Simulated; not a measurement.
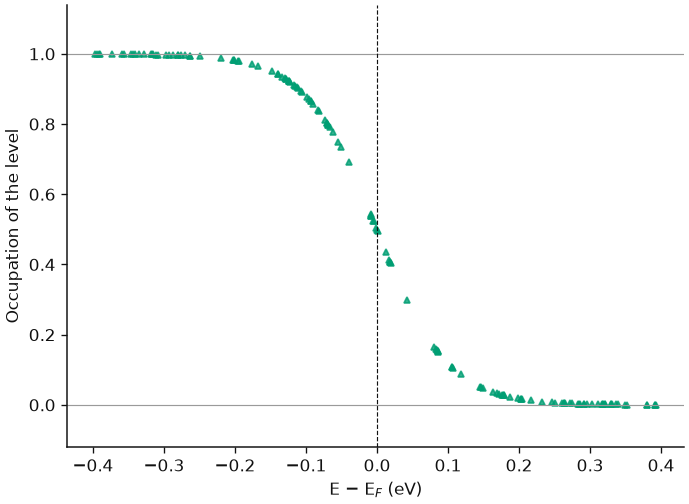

Occupations of the one-electron levels of the k mesh against their energy, from a run on BP, space group R3m (No. 160), 2 atoms in the cell, with the program.

> Name the smearing function and its width.

Fermi-Dirac smearing with a width of 0.05 eV. The occupations stay between 0 and 1 and have long exponential tails; the slope at the Fermi level is 1/(4 × width).

Run time: the run behind this (2 atoms in its input) took 49 s (wall time) on one thread (processor not recorded). The program was a development build.
